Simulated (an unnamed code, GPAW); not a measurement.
# A 8-layer slab of Pt(111): simulated STM images, part 2 of 3

Aim: Tersoff-Hamann images of a 8-layer slab of Pt(111) at several biases.

GPAW 26.7.0 and the unnamed code; unnamed-code plane waves; slab in vacuum with a dipole correction, relaxation (the session's first sound run).

So far: The structure; Relaxing the atoms.

### 2. Relaxing the atoms (continued)

The electrostatic potential energy of an electron (with the applied field's), less the Fermi level, planar mean oscillates, so the rows of the table below give means over windows of 2.36 Å about each position, cut where the curve ends. Its maxima inside the range that stand out by 2 % of the span (Å: eV): 9.1: -0.333, 11.4: -0.610, 13.7: -0.622, 15.9: 0.0421, 18.3: 0.0493, 20.6: 0.0217, 23.0: 0.444. Its minima: 8.0: -24.1, 10.3: -24.3, 12.5: -24.4, 14.7: -24.3, 17.1: -24.3, 19.5: -24.4, 21.8: -24.2, 24.2: -23.9.

The electrostatic potential energy of an electron (with the applied field's), less the Fermi level, planar mean by z; means over each step:

```tsv
z (Å)	electrostatic potential energy of an electron (with the applied field's), less the Fermi level, planar mean (eV)
1.18	5.65
3.54	5.65
5.90	4.76
8.26	-11.5
10.62	-12.0
12.98	-12.1
15.34	-11.8
17.70	-11.8
20.06	-11.8
22.42	-11.5
24.78	-8.46
27.14	5.64
29.50	5.70
```

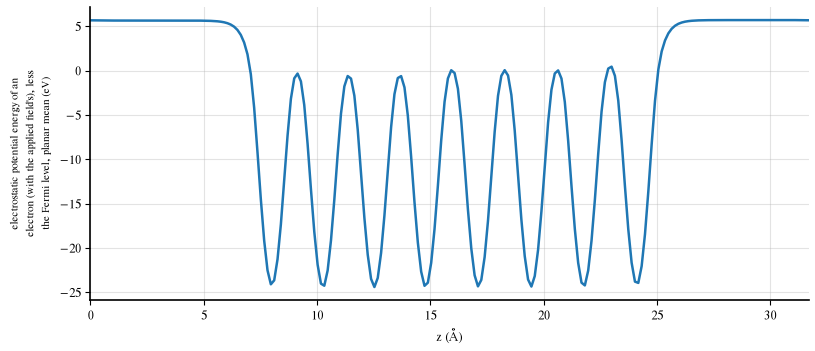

Electrostatic potential energy of an electron (with the applied field's), less the Fermi level, planar mean, plotted against z.

The valence density, planar mean oscillates, so the rows of the table below give means over windows of 2.36 Å about each position, cut where the curve ends. Its maxima inside the range that stand out by 2 % of the span (Å: e/Å³): 8.0: 2.31, 10.3: 2.32, 12.5: 2.35, 14.7: 2.33, 17.1: 2.33, 19.5: 2.34, 21.8: 2.32, 24.2: 2.30. Its minima: 9.1: 0.324, 11.4: 0.326, 13.7: 0.328, 15.9: 0.294, 18.3: 0.296, 20.6: 0.297, 23.0: 0.291.

Table of valence density, planar mean by z; means over each step:

```tsv
z (Å)	valence density, planar mean (e/Å³)
3.54	4.7e-5
5.90	0.0421
8.26	1.16
10.62	1.17
12.98	1.18
15.34	1.16
17.70	1.16
20.06	1.16
22.42	1.15
24.78	0.985
27.14	0.00275
29.50	3.4e-6
```

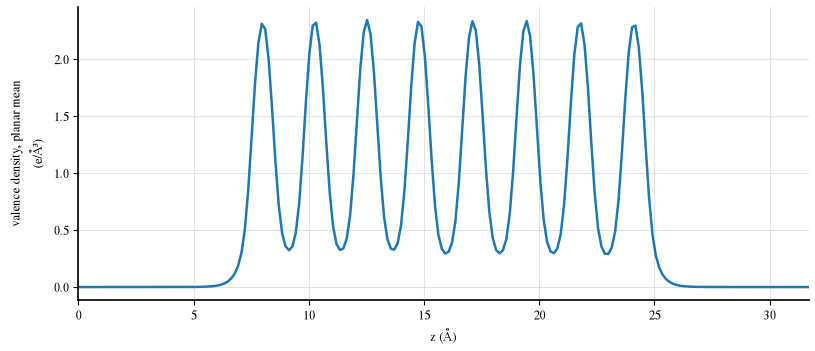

Valence density, planar mean, plotted against z.

The relaxation lowered the energy of the cell by 0.0598 eV.

### 3. The slab's potential

With the geometry fixed, the planar mean of the potential gives the vacuum level on each side.

This step: GPAW, PAW setups; slab in vacuum (GPAW 26.7.0).

Contents of run.py:

```python
import json
import numpy as np
from ase import Atoms
from ase.dft.stm import STM
from gpaw import GPAW, PW

slab = Atoms(
    ['Pt', 'Pt', 'Pt', 'Pt', 'Pt', 'Pt', 'Pt', 'Pt'],
    positions=[
        [2.77186, 1.60033, 8.00000],
        [0.00000, 0.00000, 10.26321],
        [1.38593, 0.80017, 12.52643],
        [2.77186, 1.60033, 14.78964],
        [0.00000, -0.00000, 17.12039],
        [1.38593, 0.80017, 19.44473],
        [2.77186, 1.60033, 21.76654],
        [0.00000, -0.00000, 24.11507]],
    cell=[[2.77186, 0.0, 0.0], [1.38593, 2.4005, 0.0], [0.0, 0.0, 31.84249]],
    pbc=[True, True, False])

slab.calc = GPAW(mode=PW(400), xc='PBE', kpts={'size': (13, 13, 1), 'gamma': True},
                 occupations={'name': 'fermi-dirac', 'width': 0.1}, nbands='160%',
                 convergence={'density': 1e-05}, maxiter=200,
                 poissonsolver={'dipolelayer': 'xy'},
                 symmetry={'tolerance': 1e-3}, txt='slab.txt')
result = {}
energy = slab.get_potential_energy()
fermi = slab.calc.get_fermi_level()
v = slab.calc.get_electrostatic_potential().mean((0, 1)) - fermi
n = slab.calc.get_pseudo_density().mean((0, 1))
L = slab.cell[2, 2]
z = np.arange(len(v)) * L / len(v)
low, high = slab.positions[:, 2].min(), slab.positions[:, 2].max()
below, above = np.interp([low - 5.8, high + 5.8], z, v)
slopes = [np.interp(x, z, np.gradient(v, z)) for x in (low - 5.8, high + 5.8)]
eps = np.array([[slab.calc.get_eigenvalues(k, s) for k in range(len(slab.calc.get_ibz_k_points()))]
                for s in range(slab.calc.get_number_of_spins())]) - fermi
top, bottom = eps[eps < 0].max(), eps[eps > 0].min()
dipole = slab.get_dipole_moment()[2]
print(f'energy {energy:.4f} eV, Fermi level {fermi:.4f} eV, dipole {dipole:.5f} e A')
print(f'potential 5.8 A off the faces, from the Fermi level: lower {below:.4f} eV, upper {above:.4f} eV')
print(f'slope of the potential there: lower {slopes[0]:.5f}, upper {slopes[1]:.5f} eV/A')
print(f'nearest levels on the mesh: {top:.4f} and {bottom:.4f} eV')
print('magnetic moment', round(slab.get_magnetic_moment(), 3))
result.update(energy=energy, fermi=fermi, dipole=dipole, below=below, above=above, slopes=slopes, edges=[top, bottom],
              z=z.tolist(), v=v.tolist(), n=n.tolist(), positions=slab.positions.tolist(),
              forces=slab.get_forces(apply_constraint=False).tolist(), moments=slab.get_magnetic_moments().tolist())

# Images need the states of the whole zone, up to time reversal
slab.calc = slab.calc.fixed_density(symmetry={'point_group': False}, txt='states.txt',
                                    convergence={'bands': 'CBM+1.8'})
stm = STM(slab)
result['stm'] = []
for bias in [-2.0, -1.0, 1.5]:
    height = high + 3.0
    current = stm.get_averaged_current(bias, height)
    x, y, h = stm.scan(bias, current)
    i, f = divmod(height / L * stm.ldos.shape[2], 1)
    I = abs((1 - f) * stm.ldos[:, :, int(i)] + f * stm.ldos[:, :, int(i) + 1])
    print(f'bias {bias} V: mean current at 3.0 A {current:.4e}, corrugation {np.ptp(h):.4f} A')
    result['stm'].append(dict(bias=bias, current=current, h=(h - high).tolist(), I=I.tolist()))
json.dump(result, open('result.json', 'w'))
```

On the command line:

```
$ OMP_NUM_THREADS=1 OPENBLAS_NUM_THREADS=1 python run.py
```

Numbers of over 12 decimals in the logs are rounded to 6 here.

What it wrote:

```text
energy -49.9755 eV, Fermi level 4.4309 eV, dipole -0.00165 e A
potential 5.8 A off the faces, from the Fermi level: lower 5.6197 eV, upper 5.6715 eV
slope of the potential there: lower 0.00004, upper 0.00014 eV/A
nearest levels on the mesh: -0.0037 and 0.0015 eV
magnetic moment 0.0
bias -2.0 V: mean current at 3.0 A 2.4825e-04, corrugation 0.1163 A
bias -1.0 V: mean current at 3.0 A 1.3799e-04, corrugation 0.1624 A
bias 1.5 V: mean current at 3.0 A 2.8576e-04, corrugation 0.1032 A
```

Numbers from this step:

* dipole along the normal: -0.001646 e·Å
* levels nearest the Fermi level on the mesh: -0.003676, 0.001508 eV from the Fermi level
* upper work function: 5.671 eV
* lower work function: 5.620 eV
* corrugation -2: 0.1163 Å
* corrugation -1: 0.1624 Å
* corrugation 1.5: 0.1032 Å

The electrostatic potential energy of an electron (without an applied field's), less the Fermi level, planar mean oscillates, so the rows of the table below give means over windows of 2.27 Å about each position, cut where the curve ends. Its maxima inside the range that stand out by 2 % of the span (Å: eV): 9.1: -0.295, 11.4: -0.523, 13.6: -0.502, 15.9: 0.0891, 18.3: 0.0827, 20.6: 0.0708, 23.0: 0.539. Its minima: 8.0: -26.9, 10.3: -27.1, 12.6: -27.1, 14.8: -27.0, 17.1: -27.1, 19.5: -26.9, 21.8: -27.1, 24.2: -26.8.

Electrostatic potential energy of an electron (without an applied field's), less the Fermi level, planar mean against z; means over each step:

```tsv
z (Å)	electrostatic potential energy of an electron (without an applied field's), less the Fermi level, planar mean (eV)
1.14	5.62
3.41	5.62
5.68	5.21
7.95	-11.4
10.22	-12.1
12.49	-12.1
14.76	-12.0
17.03	-11.9
19.30	-11.9
21.57	-11.8
23.84	-11.4
26.11	4.59
28.38	5.67
30.65	5.67
```

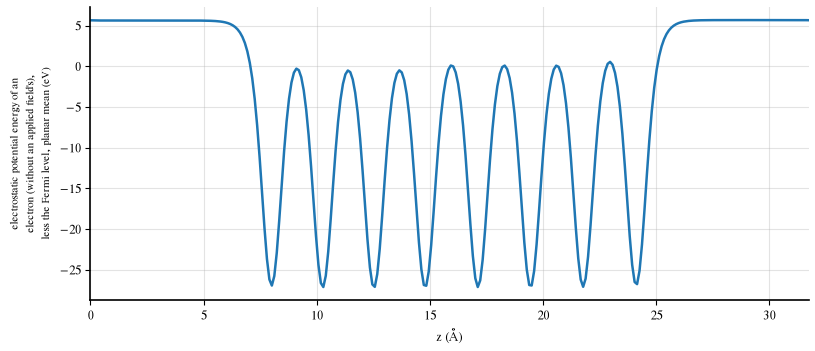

Electrostatic potential energy of an electron (without an applied field's), less the Fermi level, planar mean, plotted against z.

The pseudo valence density, planar mean oscillates, so the rows of the table below give means over windows of 2.38 Å about each position, cut where the curve ends. Its maxima inside the range that stand out by 2 % of the span (Å: e/Å³): 8.0: 2.39, 10.2: 2.34, 12.6: 2.41, 14.7: 2.38, 17.1: 2.42, 19.5: 2.39, 21.7: 2.29, 24.0: 2.34. Its minima: 9.1: 0.323, 11.5: 0.329, 13.6: 0.321, 16.0: 0.297, 18.2: 0.302, 20.6: 0.294, 23.0: 0.284.

Pseudo valence density, planar mean against z; means over each step:

```tsv
z (Å)	pseudo valence density, planar mean (e/Å³)
3.57	5.4e-5
5.95	0.0494
8.33	1.03
10.71	1.04
13.09	1.05
15.47	1.03
17.85	1.04
20.23	1.04
22.61	1.03
24.99	0.770
27.37	0.00149
29.75	0
```

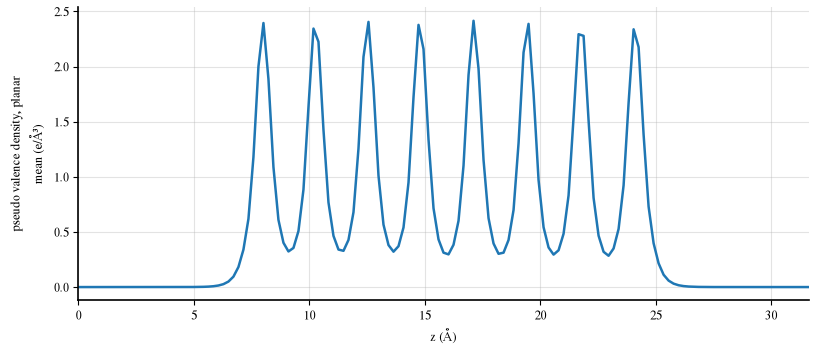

Pseudo valence density, planar mean, plotted against z.

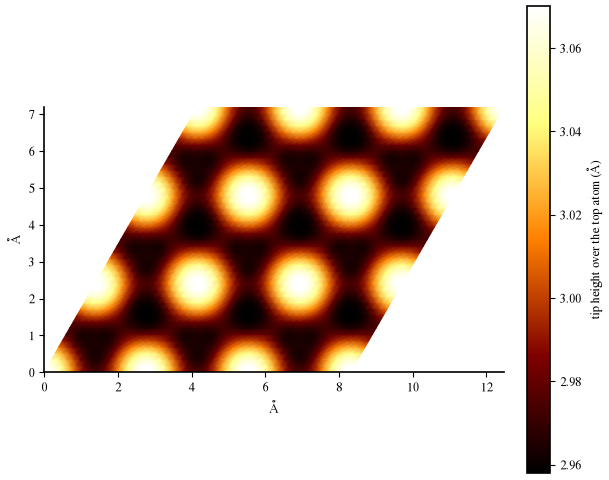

Tip height over the top atom over a1 and a2. Sample bias -2 V, constant current at the mean current 3.0 Å over the top atom. The cell is repeated, with its origin at the lower left corner.

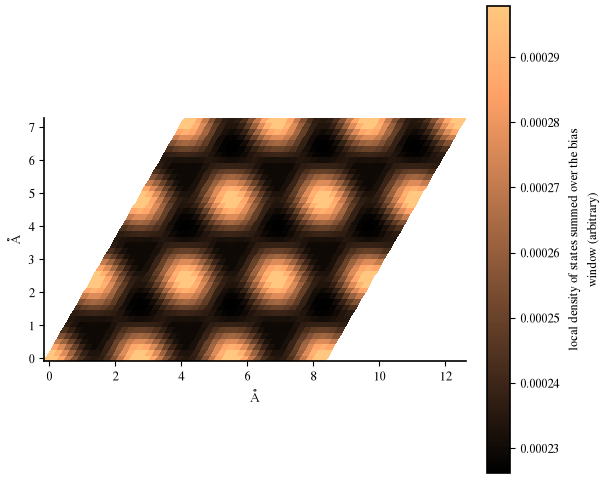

Local density of states summed over the bias window over a1 and a2. Sample bias -2 V, constant height 3.0 Å over the top atom. The cell is repeated, with its origin at the lower left corner.

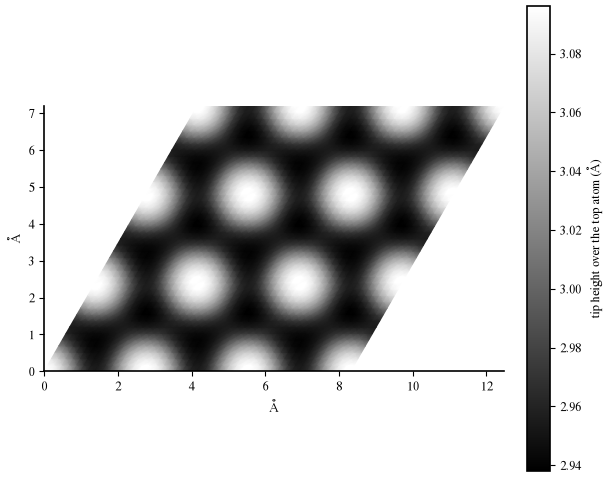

Tip height over the top atom over a1 and a2. Sample bias -1 V, constant current at the mean current 3.0 Å over the top atom. The cell is repeated, with its origin at the lower left corner.

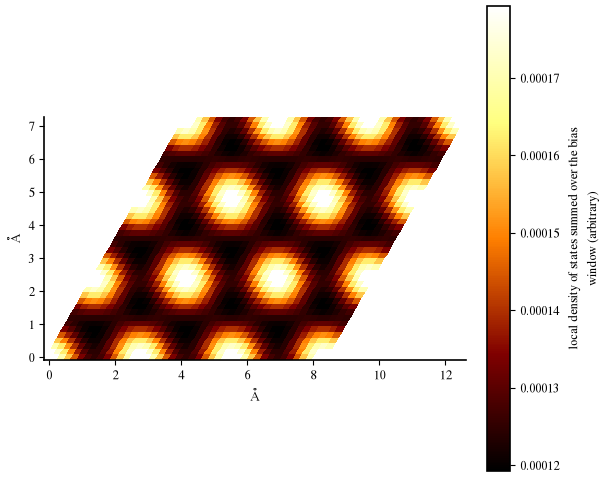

Local density of states summed over the bias window over a1 and a2. Sample bias -1 V, constant height 3.0 Å over the top atom. The cell is repeated, with its origin at the lower left corner.

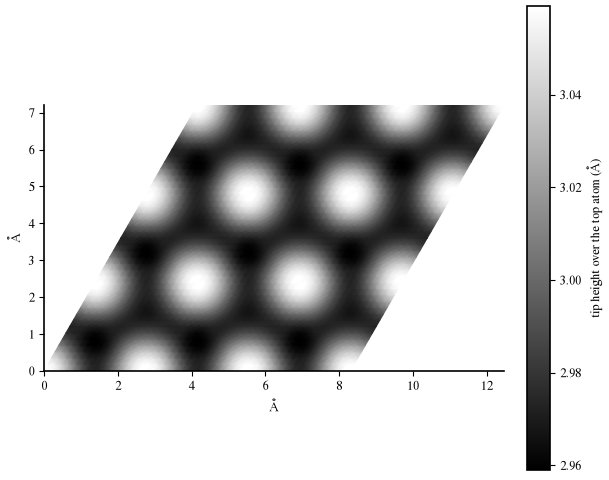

Tip height over the top atom over a1 and a2. Sample bias 1.5 V, constant current at the mean current 3.0 Å over the top atom. The cell is repeated, with its origin at the lower left corner.

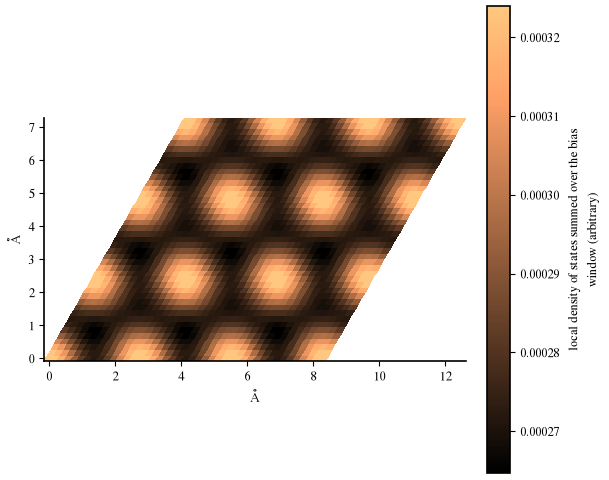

Local density of states summed over the bias window over a1 and a2. Sample bias 1.5 V, constant height 3.0 Å over the top atom. The cell is repeated, with its origin at the lower left corner.

Force by atom:

```tsv
atom	x (eV/Å)	y (eV/Å)	z (eV/Å)	size
Pt1	0.000	0.000	-0.538	0.538
Pt2	0.000	0.000	0.187	0.187
Pt3	0.000	0.000	-0.021	0.021
Pt4	0.000	0.000	0.385	0.385
Pt5	0.000	0.000	-0.001	0.001
Pt6	0.000	0.000	0.000	0.000
Pt7	0.000	0.000	0.008	0.008
Pt8	0.000	0.000	-0.018	0.018
```

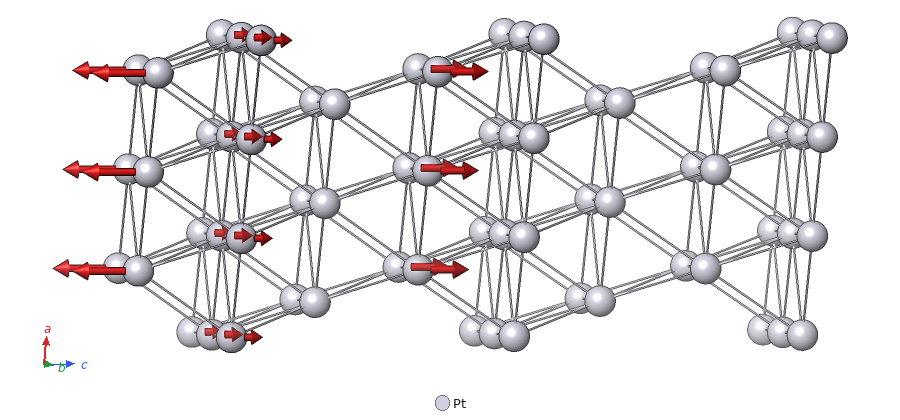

Force as arrows, the longest 0.538 eV/Å. 3×2×1 cells are drawn. Some periodic images of atoms are drawn too.

The potential is flat to 1.4e-4 eV/Å where it is read, so the vacuum is wide enough. The geometry is the other program's minimum; here the largest force on a free atom is 0.018 eV/Å.

### 4. A second plane-wave code

A second program with its own datasets checks the number independently.

This step: unnamed-code plane waves; slab in vacuum with a dipole correction (unnamed code).

Contents of input.yaml:

```yaml
crystal:
  lattice:
    - [2.7718585823, 0.0, 0.0]
    - [1.3859292911, 2.4004999479, 0.0]
    - [0.0, 0.0, 31.8424913866]
  atoms:
    - { symbol: Pt, position: [0.6666666667, 0.6666666667, 0.2512366229] }
    - { symbol: Pt, position: [0.0, 0.0, 0.3223118735] }
    - { symbol: Pt, position: [0.3333333333, 0.3333333333, 0.3933871241] }
    - { symbol: Pt, position: [0.6666666667, 0.6666666667, 0.4644623747] }
    - { symbol: Pt, position: [0.0, 0.0, 0.5376587153] }
    - { symbol: Pt, position: [0.3333333333, 0.3333333333, 0.6106535098] }
    - { symbol: Pt, position: [0.6666666667, 0.6666666667, 0.6835691457] }
    - { symbol: Pt, position: [0.0, 0.0, 0.7573235774] }
kpoints:
  mp_grid: { grid: [13, 13, 1] }
hamiltonian:
  xc: pbe
scf:
  occupations: { method: fermi_dirac, width: 0.1 }
efield:
  axis: 3
  dipole_correction: true
  ramp_width: 0.05
output:
  forces: true
  band_densities:
    - { e_range: [-2.0, 0] }
    - { e_range: [-1.0, 0] }
    - { e_range: [0, 1.5] }
  write_potential: true
  write_density: true
  volumetric_format: npy
  elf: true
```

On the command line:

```
$ dft run input.yaml --threads 4 --pin off --max-ram 8192MiB --backend cpu --events-out ev --progress --plain --runs-dir out
```

What it wrote:

```text
[...]
Crystal: 8 atoms, lattice volume = 211.875 Å³
Basis set: ecut = 420 eV, 4151 PW (Γ), exchange–correlation on 40×40×432 points (8 copies of the dense FFT grid, shifted against one another)
Bands: 87, of which v1, the nominal top of the filled ones, is band 72 counted from 1 (71 counted from 0)
Symmetry: 6 space group operations
[...]
k-points: 21 of 169 (time reversal used)
[...]
SCF iter   1: F=—  HF=-100183.177142 eV  |F-HF|=—  |Δ(HF+E_count)|=         —  Δρ=1.69e-2  dr2=1.66e1  ethr=1.77e-3  p=-0.001 e·Å  D=-6.38e-4 V/Å  ΔV_dip=0.02 eV  dr2_dipole=1.12e0  V_vac-E_F(+/−)=5.14/5.12 eV  ⟨swp⟩=7.4  Hψ=7652  notcnv=0  defer=29
[...]
SCF iter  10: F=-100183.082489 eV  HF=-100183.082489 eV  |F-HF|=1.70e-8  |Δ(HF+E_count)|=   7.47e-8  Δρ=2.31e-6  dr2=4.86e-8  ethr=6.94e-11  p=-0.002 e·Å  D=-1.65e-3 V/Å  ΔV_dip=0.05 eV  dr2_dipole=1.24e-9  V_vac-E_F(+/−)=5.70/5.65 eV  ⟨swp⟩=19.2  Hψ=15634  notcnv=0
SCF 1 converged in 10 iterations: F = -100183.082489 eV  dr2 = 4.86e-8
[...]
NSCF: frozen V_eff on 4 k-points
efield: sawtooth ramp at fractional position 0.9793 (kept from the solve that this one continues, or follows in the run), width 0.0500; the density the first Hamiltonian is built on has a dipole p = -0.002 e·Å; the dipole correction subtracts the counter field D = -1.65e-3 V/Å, which shifts the + side's vacuum level by +0.05 eV against the − side's; the planar-averaged density in the ramp window peaks in size at 2.5e-6 e/Å³
[...]
SCF converged after 10 iterations
Free energy (F): -100183.082489 eV
[...]
Internal energy: -100182.606156 eV  (E = F + TS)
E sigma→0 (E₀):  -100182.844323 eV
Entropy (-TS):   -0.476334 eV (-59.542 meV/atom)
Fermi energy:    10.840732 eV
Dipole field:    D = -0.001609 V/Å  (p = -0.001884 e·Å, saw-weighted, corrected)
Work function:   Φ+ = 5.6981 eV   Φ− = 5.6469 eV
[...]
--- Forces (eV/Å), atoms counted from 1 ---
  atom   1  Pt    -0.00000000     0.00000000    -0.56266918
  atom   2  Pt     0.00000000    -0.00000000     0.19677997
  atom   3  Pt    -0.00000000    -0.00000000    -0.02110575
  atom   4  Pt     0.00000000    -0.00000000     0.38337477
  atom   5  Pt    -0.00000000    -0.00000000     0.00260971
  atom   6  Pt     0.00000000     0.00000000    -0.00179351
  atom   7  Pt    -0.00000000     0.00000000     0.00102524
  atom   8  Pt    -0.00000000     0.00000000     0.00178819
  max |Σ_I F_I| component: 9.44e-6 eV/Å
--- Band table (eV; the first three rows and the last of 21) ---
  k-point 0: bands = [... 68 lower, 9.3536, 9.5983, 9.5983, 9.9708, 9.9708, 10.3576, 10.3576, 10.6927, ... 11 higher]
  k-point 1: bands = [... 68 lower, 9.3938, 9.6143, 9.6417, 9.8352, 9.9770, 9.9879, 10.3630, 10.4294, ... 11 higher]
  k-point 2: bands = [... 68 lower, 9.2633, 9.3906, 9.6380, 9.6782, 9.9839, 10.2817, 10.3699, 10.7177, ... 11 higher]
  k-point 20: bands = [... 68 lower, 10.5855, 10.6167, 10.6825, 10.8341, 14.6075, 14.9924, 15.5788, 15.9241, ... 11 higher]
--- Band densities, each state counted as filled ---
  window                                       electrons  max residual (eV)  cut levels
  e_range: [-2, 0]                             23.420118             5.1e-6           0
  e_range: [-1, 0]                             12.165680             3.2e-6           0
  e_range: [0, 1.5]                             7.763314             4.0e-4           0
```

The job ended after 19 s (4 threads; peak memory 0.87 GiB; 72 s of CPU time).

This step gave:

```yaml
upper_work_function: 5.698 eV
lower_work_function: 5.647 eV
dipole_along_the_normal: -0.001884 e·Å
dipole_field: -0.001609 V/Å
corrugation_e_range_minus_2_0_3: 0.1071 Å
decay_e_range_minus_2_0: 1.389 Å⁻¹
apparent_barrier_e_range_minus_2_0: 7.350 eV, hbar² kappa² / 2m (holds the in-plane momentum too)
corrugation_e_range_minus_1_0_3: 0.1679 Å
decay_e_range_minus_1_0: 1.369 Å⁻¹
apparent_barrier_e_range_minus_1_0: 7.145 eV, hbar² kappa² / 2m (holds the in-plane momentum too)
corrugation_e_range_0_1p5_3: 0.09206 Å
decay_e_range_0_1p5: 1.142 Å⁻¹
apparent_barrier_e_range_0_1p5: 4.968 eV, hbar² kappa² / 2m (holds the in-plane momentum too)
```

[end of part 2 of 3]

[Logs are printed without paths, hosts, clocks, repeated set-up lines and the standing remarks that a program may print on its own settings, such as how far it seeks lower states.]

[Hosts, paths, dates, database ids (printed as entryN), source tags and the programs' standing remarks are cut or masked in the printed files.]
